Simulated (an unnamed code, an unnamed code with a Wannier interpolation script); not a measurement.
**From a coarse GW mesh to bands everywhere: GaN (honeycomb monolayer)**

G0W0 gives levels on a mesh alone; what do the bands of GaN (honeycomb monolayer) look like between the points?

Method: PBE, Wannier functions and G0W0, plane waves, PAW, in the unnamed code.

### Step 1. The starting structure

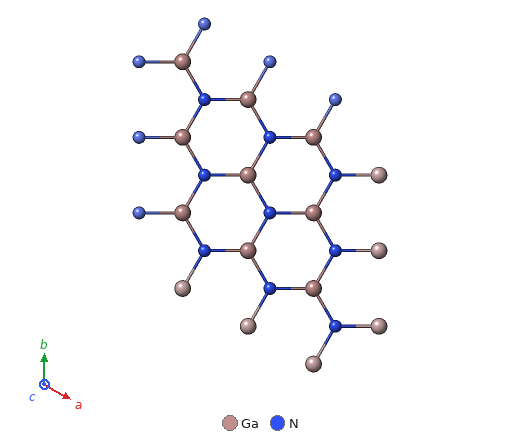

Start, viewed from above; gallium pink, nitrogen blue. 3×3×1 cells are drawn. Some periodic images of atoms are drawn too.

The cell holds 2 atoms: 1 Ga and 1 N. Cell: a = 3.212 Å, b = 3.212 Å, c = 23.200 Å, α = 90.0°, β = 90.0°, γ = 120.0°. Vacuum lies along c.

The structure was relaxed with PBE. The structure was generated from a model, not taken from a measurement. The runs that relaxed it are not among those shown. The default PAW set here is soft_2. Its files were made with PBE. The Coulomb interaction is cut off across the vacuum.

### Step 2. PBE bands

The cheap functional maps the bands first; the places of the edges decide which points the dearer methods must see.

This step: DFT, PBE, plane waves, PAW.

input.yaml reads:

```yaml
crystal:
  lattice:
    - [3.2121510414, 0.0, 0.0]
    - [-1.6060755207, 2.7818044026, 0.0]
    - [0.0, 0.0, 23.2]
  atoms:
    - { symbol: Ga, position: [0.3333333333, 0.6666666667, 0.4999999338] }
    - { symbol: "N", position: [0.6666666667, 0.3333333333, 0.5000000662] }
  periodic: [true, true, false]
kpoints:
  mp_grid: { grid: [12, 12, 1] }
  band_path:
    path:
      - [0, 0, 0]
      - [0.5, 0, 0]
      - [0.3333333333333, 0.3333333333333, 0]
      - [0, 0, 0]
    npoints: 10
hamiltonian:
  xc: pbe
scf:
  occupations: { method: fermi_dirac, width: 0.02 }
  n_extra_bands: 101
output:
  eigenvalues: true
  fatbands: true
  write_density: true
  write_potential: true
  elf: true
  volumetric_format: npy
```

Command:

```sh
> dft run input.yaml --threads 12 --pin off --max-ram 27648MiB --backend cpu --events-out ev --progress --plain --runs-dir out
```

Numbers of over 12 decimals in the logs are rounded to 6 here.

What it wrote:

```text
Warning: the atoms were moved onto the symmetric positions of the space group found under crystal.symmetry.tolerance 1.0e-5 (fractional; no operation is sought that the atoms, as they stand in a round, miss by more than twice it, and no atom is moved by as much as it), and the run uses the moved positions. Before a round's move an operation carried an atom to 3.07e-6 Å from where it should land, the largest such dist [...]
scf.n_extra_bands = 101 over 9 filled bands (N_el = 18.0): the run solves 110 bands
Engine: dft, x86_64-unknown-linux-gnu
Pseudopotentials: kind: paw
Pseudopotential: Ga, paw, valence charge 13, recommended cutoff 420 eV (normal), Ga.paw
Pseudopotential: N, paw, valence charge 5, recommended cutoff 420 eV (normal), N.paw
Functional definition: PBE
  parameter kappa = 0.804
  parameter beta = 0.066725
  exchange = pbe_x(kappa = kappa, mu = beta*pi^2/3)
  correlation = pbe_c(beta = beta)
Crystal: 2 atoms, lattice volume = 207.305 Å³
Basis set: ecut = 420 eV, 4085 PW (Γ)
Bands: 110, of which v1, the nominal top of the filled ones, is band 9 counted from 1 (8 counted from 0)
Symmetry: 12 space group operations
Space group: P-6m2 (ITA 187), of the structure as read, at distance tolerance 5.9e-5 Å
k-points: 19 of 144 (time reversal used)
Non-local potential: Ga, projectors of the file, l = 0: 2, l = 1: 2, l = 2: 3, l = 3: 1
Non-local potential: N, projectors of the file, l = 0: 2, l = 1: 2, l = 2: 1
PAW form: soft (Blöchl's): semilocal exchange-correlation on the pseudo side does not see the compensation charge
PAW one-centre angular grid: Ga, 590 points (default); XC on 64 Gauss nodes
PAW one-centre angular grid: N, 110 points (default); XC on 64 Gauss nodes
Initial density: superposition of atomic densities (neutral atoms: chi_scale 0, normalization atom), corrected by the library's trained network
Initial wavefunctions: pseudopotential atomic-orbital guess
Functional: x = pbe(κ = 0.804, μ = 0.219515), c = pbe(β = 0.066725)
SCF iter   1: F=—  HF=-4167.205679 eV  |F-HF|=—  |Δ(HF+E_count)|=         —  Δρ=1.84e-3  dr2=6.04e-3  ethr=1.77e-3  ⟨swp⟩=5.9  Hψ=7978  notcnv=0  defer=1575
preconditioner: auto → none  [insulator: Δε(μ)=2.090 eV  Ē_g=35.290 eV  σ=0.020 eV  W_gap=1.00  n_scr=12 (ndim 8)  ℏωp=10.9 eV  f_vac=0.816  D(μ)=0.00/eV (n_scr^D=0)  ε∞_Penn≈1.1]
SCF iter   2: F=—  HF=-4167.206485 eV  |F-HF|=—  |Δ(HF+E_count)|=   8.05e-4  Δρ=1.12e-3  dr2=2.54e-3  ethr=3.35e-5  ⟨swp⟩=3.6  Hψ=2771  notcnv=0  defer=1785
SCF iter   3: F=—  HF=-4167.206205 eV  |F-HF|=—  |Δ(HF+E_count)|=   2.80e-4  Δρ=4.21e-4  dr2=2.14e-4  ethr=1.41e-5  ⟨swp⟩=2.2  Hψ=525  notcnv=0  defer=1785
SCF iter   4: F=—  HF=-4167.206483 eV  |F-HF|=—  |Δ(HF+E_count)|=   2.78e-4  Δρ=4.16e-5  dr2=2.83e-6  ethr=1.19e-6  ⟨swp⟩=2.4  Hψ=575  notcnv=0  defer=1785
SCF iter   5: F=—  HF=-4167.206482 eV  |F-HF|=—  |Δ(HF+E_count)|=   9.71e-7  Δρ=1.53e-5  dr2=3.05e-7  ethr=1.57e-8  ⟨swp⟩=3.1  Hψ=1782  notcnv=0  defer=1785
iter 6 met the thresholds in force, and the SCF goes on: an eigenvalue changes by 18.68 meV, over its tolerance of 10.00 meV (output.eigenvalues, Limitations)
SCF iter   6: F=-4167.206485 eV  HF=-4167.206485 eV  |F-HF|=6.05e-8  |Δ(HF+E_count)|=   2.65e-6  Δρ=7.01e-6  dr2=4.72e-8  ethr=5.56e-10  ⟨swp⟩=15.3  Hψ=21097  notcnv=0
SCF iter   7: F=-4167.206485 eV  HF=-4167.206485 eV  |F-HF|=7.10e-10  |Δ(HF+E_count)|=   8.07e-9  Δρ=1.59e-6  dr2=2.48e-9  ethr=2.62e-10  ⟨swp⟩=6.5  Hψ=10616  notcnv=0
SCF 1 converged in 7 iterations: F = -4167.206485 eV  dr2 = 2.48e-9
[...]
NSCF: frozen V_eff on 31 k-points
WARN: The output density's exchange-correlation potential varies sharply where the density is thin. Do not read a vacuum level from v_tot or v_xc, or from such a field of the output density. On a cell that repeats whose density bears no net charge and no dipole along the vacuum's axis use v_es (v_loc + v_h of the components); under efield.dipole_correction with no amplitude use v_es + v_field, which holds any externa [...]
SCF converged after 7 iterations
an eigenvalue changed by more than its tolerance at an iteration that met the thresholds in force, so the SCF went on 1 time: the last check found none over its tolerance
Free energy (F): -4167.206485 eV
Harris-Foulkes:  -4167.206485 eV  (|F-HF|=7.10e-10)
Internal energy: -4167.206485 eV  (E = F + TS)
E sigma→0 (E₀):  -4167.206485 eV
Fermi energy:    -4.211089 eV
--- Per-component energies (eV) ---
  E_band       = -269.383047
  E_kinetic    = 244.505205
  E_local      = -19321.114151  (includes V_loc(G=0)·N_el)
  E_nonlocal   = 472.860497
  E_hartree    = 9450.392644
  E_xc         = -127.693996
  E_vxc        = -132.423761  (∫ρ·V_xc dr)
  E_paw        = -2118.376851  (= ΣΔE_a)
  E_vpaw       = -433.996245  (= ΣTr[D̂ρ^β])
  E_aug_tail   = -0.000032  (compensation charges beyond the density's cutoff)
  E_ewald      = 7232.220199
  E_smearing   = -0.000000  (= −TS)
  E_closure    = 0.000000  (closes the sum)
  Σ components = -4167.206485   (vs F -4167.206485, Δ=0.00e0)
--- Band table (eV; the first three rows and the last of 19) ---
  k-point 0: bands = [... 5 lower, -17.7600, -7.8633, -5.5951, -5.5951, -3.1413, -0.5256 (-0.5293°), -0.1433 (-0.1697°), 0.6232, ... 97 higher]
  k-point 1: bands = [... 5 lower, -17.7225, -7.7539, -6.2207, -5.7365, -2.6812, -0.4308 (-0.4338°), 0.0307 (-0.0019°), 0.7326, ... 97 higher]
  k-point 2: bands = [... 5 lower, -17.6045, -7.4584, -7.4369, -6.1014, -1.8911, -0.1842 (-0.1855°), 0.5055 (0.4572°), 1.0474, ... 97 higher]
  k-point 18: bands = [... 5 lower, -16.2288, -10.8445, -9.5390, -5.2953, -0.2262, 2.0836, 3.5788, 4.0432, ... 97 higher]
  ° read free of the cell's end (the report's vacuum.weakly_bound_levels)
```

Run time: 7.2 s. Hardware: 12 threads of Intel Xeon 6975P-C (Granite Rapids), shared host; peak memory 1.9 GiB.

Numbers from this step:

```yaml
filled_bands: 9
gap: 2.154 eV
valence_top_at: K
conduction_bottom_at: Γ
least_direct_gap: 2.454 eV
```

The gap is indirect, with the least direct gap 0.30 eV higher.

Electronic bands along the path, in eV, zero at the top of the highest nominally filled band:

```csv
point,band 6,band 7,band 8,band 9,band 10,band 11,band 12,band 13
Γ,-12.46,-2.57,-0.30,-0.30,2.15,4.77,5.15,5.92
M,-11.29,-6.07,-2.08,-0.34,4.77,5.23,8.25,9.23
K,-10.93,-5.55,-4.24,0.00,5.07,7.38,8.87,9.34
Γ,-12.46,-2.57,-0.30,-0.30,2.15,4.77,5.15,5.92
```

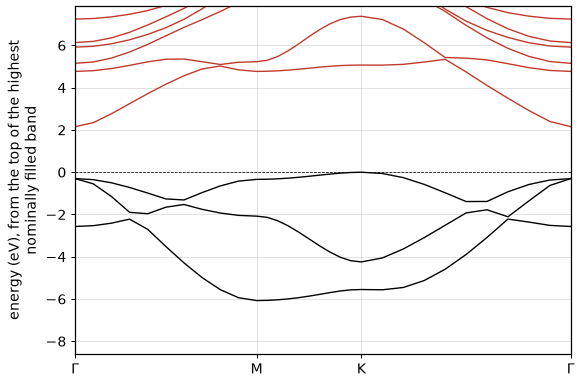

Electronic bands along the path; lines of filled and empty bands in two colours.

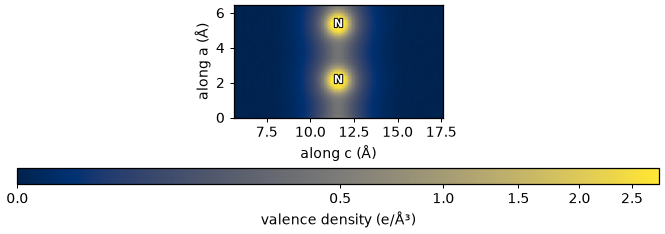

Valence density in the ca plane at fractional y = 0.333, with atoms of N within 0.2 Å of it. It is the smooth field of the valence electrons, not physical close to the nuclei. The colour scale is stretched toward low values. The far vacuum is left out of the map.

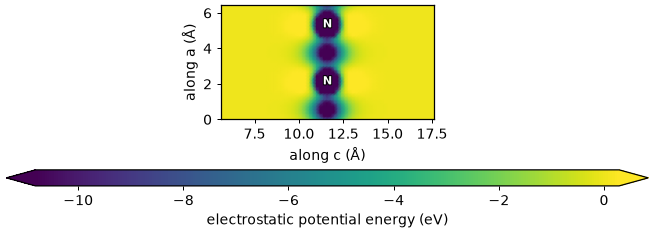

Electrostatic potential energy in the ca plane at fractional y = 0.333, with atoms of N within 0.2 Å of it. With pseudopotentials it is smooth inside the atoms' cores, unlike the true potential. The far vacuum is left out of the map.

### Step 3. Wannier functions (Ga:4s Ga:4p N:2p) on 24×24×1

Localised functions give a small Hamiltonian that interpolates between mesh points at no cost.

This step: maximally localised Wannier functions, PBE, plane waves, PAW.

input.yaml, the sections that differ from step 2:

```yaml
kpoints:
  mp_grid: { grid: [12, 12, 1] }
scf:
  occupations: { method: fixed }
  n_extra_bands: 101
output:
  wannier:
    kmesh: [24, 24, 1]
    projections:
      - { species: Ga, l: s, shell: 4 }
      - { species: Ga, l: p, shell: 4 }
      - { species: "N", l: p, shell: 2 }
    minimise: true
    write_hr: true
    seedname: w
    conv_tol: 1.0e-07
    max_iter: 4000
    disentanglement:
      window: [-11.52, 10.59]
      frozen_window: [-11.52, -0.24]
      conv_tol: 1.0e-08
# crystal, hamiltonian: as in step 2
```

What it wrote:

```text
[...]
Crystal: 2 atoms, lattice volume = 207.305 Å³
Basis set: ecut = 420 eV, 4085 PW (Γ)
Bands: 110, of which v1, the nominal top of the filled ones, is band 9 counted from 1 (8 counted from 0)
Symmetry: 12 space group operations
[...]
k-points: 19 of 144 (time reversal used)
[...]
SCF iter   1: F=—  HF=-4167.205703 eV  |F-HF|=—  |Δ(HF+E_count)|=         —  Δρ=1.84e-3  dr2=6.06e-3  ethr=1.77e-3  ⟨swp⟩=4.4  Hψ=6790  notcnv=0  defer=1871
[...]
SCF iter   7: F=-4167.206485 eV  HF=-4167.206485 eV  |F-HF|=3.80e-10  |Δ(HF+E_count)|=   2.20e-8  Δρ=1.35e-6  dr2=1.77e-9  ethr=2.10e-10  ⟨swp⟩=5.8  Hψ=10248  notcnv=0
SCF 1 converged in 7 iterations: F = -4167.206485 eV  dr2 = 1.77e-9
[...]
NSCF: frozen V_eff on 64 k-points
the Wannier pass solved 64 of the 576 points of its mesh, and has the states at the others by symmetry: states obtained by the crystal's operations at points that were solved too leave a residual of 6.65e-13 eV (read by the count's bands and the next), within 8.33e-6 eV
SCF converged after 7 iterations
[...]
Free energy (F): -4167.206485 eV
[...]
Internal energy: -4167.206485 eV  (E = F + TS)
E sigma→0 (E₀):  -4167.206485 eV
Fermi energy:    -5.295311 eV
[...]
--- Band table (eV; the first three rows and the last of 19) ---
  k-point 0: bands = [... 5 lower, -17.7600, -7.8633, -5.5951, -5.5951, -3.1413, -0.5257 (-0.5294°), -0.1436 (-0.1699°), 0.6228, ... 97 higher]
  k-point 1: bands = [... 5 lower, -17.7225, -7.7539, -6.2207, -5.7365, -2.6812, -0.4309 (-0.4339°), 0.0305 (-0.0021°), 0.7322, ... 97 higher]
  k-point 2: bands = [... 5 lower, -17.6045, -7.4584, -7.4369, -6.1014, -1.8911, -0.1842 (-0.1855°), 0.5053 (0.4570°), 1.0470, ... 97 higher]
  k-point 18: bands = [... 5 lower, -16.2288, -10.8445, -9.5390, -5.2953, -0.2262, 2.0836, 3.5787, 4.0432, ... 97 higher]
  ° read free of the cell's end (the report's vacuum.weakly_bound_levels)
Wannier search: line search 1 of at most 4000: gauge-dependent spread (as the search counts it) 4.8899357 Å², largest recent change 1.3e0 Å² and fall left 2.0e-3 Å² against conv_tol 1.0e-7 Å², 0 stops escaped
```

The job ended after 16 s (12 threads; peak memory 4.8 GiB).

This step gave:

* gauge-invariant spread: 14.51 Å²
* diagonal spread: 0.1053 Å²
* off-diagonal spread: 2.221 Å²
* total spread: 16.84 Å²
* least projectability: 0.2533
* localisation steps: 43
* disentanglement steps: 652
* r.m.s. interpolation error: 1.05e-4 eV
* r.m.s. error near the gap: 1.33e-4 eV

Near the gap the model misses directly solved bands by 0.1 meV r.m.s. and by 1 meV at most in the window tested. This tests the starting bands, not the corrections carried with them.

Wannier functions, by row:

```csv
function,x (Å),y (Å),z (Å),spread (Å²),nearest atom,distance (Å)
1,-0.26,2.004,10.56,2.999,Ga1,1.083
2,-0.26,2.004,12.64,2.999,Ga1,1.083
3,0.58,2.248,11.6,3.415,Ga1,0.701
4,-0.051,1.155,11.6,3.415,Ga1,0.701
5,1.606,0.928,11.6,1.486,N2,0.001
6,1.633,0.983,11.6,1.262,N2,0.062
7,1.571,0.876,11.6,1.262,N2,0.062
```

Frozen up to 5.05 eV; above it the model need not follow the bands. Electronic bands along the path, in eV, zero at the valence-band top:

```csv
point,band 7,band 8,band 9,band 10,band 11,band 12,band 13
Γ,-2.57,-0.30,-0.30,2.15,4.77,10.93,10.93
M,-6.07,-2.08,-0.34,4.77,5.24,8.60,15.39
K,-5.55,-4.24,0.00,5.07,7.39,9.45,11.18
Γ,-2.57,-0.30,-0.30,2.15,4.77,10.93,10.93
```

The same for Kohn-Sham, solved directly:

```csv
point,band 7,band 8,band 9,band 10,band 11,band 12,band 13
Γ,-2.57,-0.30,-0.30,2.15,4.77,5.15,5.92
M,-6.07,-2.08,-0.34,4.77,5.23,8.25,9.23
K,-5.55,-4.24,0.00,5.07,7.38,8.87,9.34
Γ,-2.57,-0.30,-0.30,2.15,4.77,5.15,5.92
```

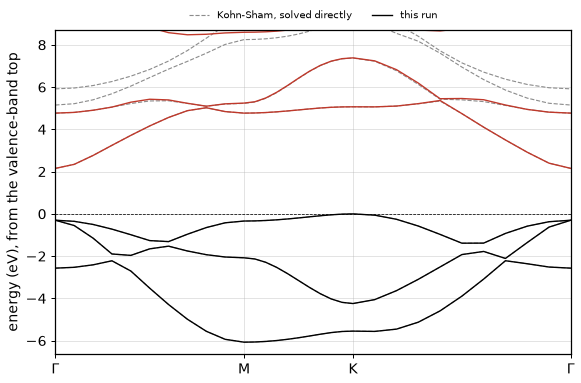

Electronic bands along the path; lines of filled and empty bands in two colours; dashed: Kohn-Sham, solved directly.

### Step 4. G0W0 at every point of the mesh: 12×12×1 mesh, 336 empty bands, screening to 80 eV

Now the one-shot GW correction: screening in the RPA, then the self-energy of the levels asked for.

This step: G0W0 on PBE, plane waves, PAW.

input.yaml, the sections that differ from step 3:

```yaml
scf:
  occupations: { method: fixed }
gw:
  n_empty_bands: 336
  ecut_chi: 80.0
  qp_bands: [v3, c2]
  screening: { model: contour_deformation }
# crystal, kpoints, hamiltonian: as in step 3
# output: removed
```

What it wrote:

```text
[...]
Crystal: 2 atoms, lattice volume = 207.305 Å³
Basis set: ecut = 420 eV, 4085 PW (Γ)
Bands: 13, of which v1, the nominal top of the filled ones, is band 9 counted from 1 (8 counted from 0)
Symmetry: 12 space group operations
[...]
k-points: 19 of 144 (time reversal used)
[...]
SCF iter   1: F=—  HF=-4167.205421 eV  |F-HF|=—  |Δ(HF+E_count)|=         —  Δρ=1.80e-3  dr2=5.85e-3  ethr=1.77e-3  ⟨swp⟩=5.6  Hψ=1348  notcnv=0  defer=38
[...]
SCF iter   6: F=-4167.206485 eV  HF=-4167.206485 eV  |F-HF|=1.81e-9  |Δ(HF+E_count)|=   3.16e-6  Δρ=3.20e-6  dr2=1.42e-8  ethr=5.56e-10  ⟨swp⟩=11.6  Hψ=1439  notcnv=0
SCF 1 converged in 6 iterations: F = -4167.206485 eV  dr2 = 1.42e-8
[...]
G₀W₀ screening: q 1/19
[... further progress lines ...]
SCF converged after 6 iterations
Free energy (F): -4167.206485 eV
[...]
Internal energy: -4167.206485 eV  (E = F + TS)
E sigma→0 (E₀):  -4167.206485 eV
Fermi energy:    -5.295310 eV
[...]
--- Band table (eV; the first three rows and the last of 19) ---
  k-point 0: bands = [... 5 lower, -17.7599, -7.8633, -5.5951, -5.5951, -3.1413, -0.5237 (-0.5273°), -0.1392, 0.6307]
  k-point 1: bands = [... 5 lower, -17.7224, -7.7539, -6.2207, -5.7365, -2.6812, -0.4291 (-0.4320°), 0.0351, 0.7402]
  k-point 2: bands = [... 5 lower, -17.6044, -7.4584, -7.4369, -6.1014, -1.8910, -0.1830 (-0.1843°), 0.5104, 1.0554]
  k-point 18: bands = [... 5 lower, -16.2288, -10.8445, -9.5390, -5.2953, -0.2261, 2.0836, 3.5788, 4.0432]
  ° read free of the cell's end (the report's vacuum.weakly_bound_levels)
--- G₀W₀: contour deformation, 6 samples at zero and on the imaginary axis and 4 off it, 144 q-points, 336 empty bands' worth ---
  eigenvalues of the whole cell's RPA ε∞ on this k-mesh (on a slab, of 1 + 4πα/V) = 1.1016, 1.7223, 1.7223; static W/v taken at q = 0 is 0.775656
  bands read: the sum over 345 bands ends inside a degenerate multiplet in 1 slot, whose members it reads at an even weight; the widest, k=0: bands 345 to 346 (counted from 1) at 1/2 each
    ik  band        ε_KS         Σx   Σc(E_QP)       V_xc       Z   E_QP_lin       E_QP  E_QP is
     0     7     -7.8633   -17.6082     3.4325   -12.9201  0.7141    -9.1869    -9.1189  root
     0     8     -5.5951   -24.3427     2.7654   -20.6138  0.7619    -6.5778    -6.5586  root
     0     9     -5.5951   -24.3427     2.7654   -20.6138  0.7619    -6.5778    -6.5586  root
     0    10     -3.1413    -8.7604    -2.7033   -12.5219  0.8148    -2.0643    -2.0832  root
     0    11     -0.5237    -2.2066    -1.3750    -4.1395  0.8775     0.0389     0.0341  root
     1     7     -7.7539   -17.7010     3.4008   -13.0479  0.7162    -9.0730    -9.0062  root
     1     8     -6.2207   -23.5323     2.6990   -19.8321  0.7583    -7.2457    -7.2218  root
     1     9     -5.7365   -24.1540     2.7978   -20.3794  0.7606    -6.7337    -6.7134  root
     1    10     -2.6812    -8.9833    -2.5585   -12.5881  0.8103    -1.6151    -1.6350  root
     1    11     -0.4291    -2.4088    -1.4497    -4.4514  0.8720     0.1693     0.1638  root
     2     7     -7.4584   -23.1793     3.0429   -19.0507  0.7412    -8.5874    -8.5441  root
     2     8     -7.4369   -17.9777     3.3118   -13.4267  0.7210    -8.7375    -8.6760  root
     2     9     -6.1014   -23.6802     2.8813   -19.7955  0.7570    -7.1280    -7.1048  root
     2    10     -1.8910    -8.0851    -2.6449   -11.7802  0.8081    -0.8172    -0.8408  root
[...]
18     7    -10.8445   -21.2058     4.0110   -16.1728  0.6733   -11.9246   -11.8665  root
    18     8     -9.5390   -20.0940     3.7119   -15.2613  0.7054   -10.7226   -10.6598  root
    18     9     -5.2953   -21.0732     3.0079   -17.0913  0.7397    -6.2936    -6.2694  root
    18    10     -0.2261    -5.2306    -3.4743    -9.6459  0.7982     0.7367     0.7150  root
    18    11      2.0836    -9.4883    -4.3924   -15.3021  0.7314     3.5952     3.5051  root
```

Run time: 3.3 min. Hardware: 12 threads; peak memory 5.6 GiB.

Numbers from this step:

```
bands summed                                 : 345
plane waves in the screening matrix          : 339
q-points in the mesh                         : 144
G0W0 gap on the mesh                         : 4.186 eV
k of the valence top                         : 0.3333, 0.3333, 0
k of the conduction bottom                   : 0, 0, 0
starting gap on the mesh                     : 2.154 eV
Z at the valence top                         : 0.7397
Z at the conduction bottom                   : 0.8148
least direct G0W0 gap on the computed points : 4.475 eV
```

The gap on the mesh goes from 2.15 eV to 4.19 eV, a correction of +2.03 eV. Between the two edge states, bare exchange in place of the xc potential would open the gap by 7.74 eV, and correlation takes back 5.71 eV.

(Part 1 of 2 ends here.)

[Paths, hosts, dates, memory and timing lines, banners, echoed tables and standing remarks are left out of the program output.]

[Logs are printed without paths, hosts, clocks, repeated set-up lines and the standing remarks that a program may print on its own settings, such as how far it seeks lower states.]

[Runs of the session that timed out or met a known fault of the program may be left out.]

[Hosts, paths, dates, database ids (printed as entryN), source tags and the programs' standing remarks are cut or masked in the printed files.]
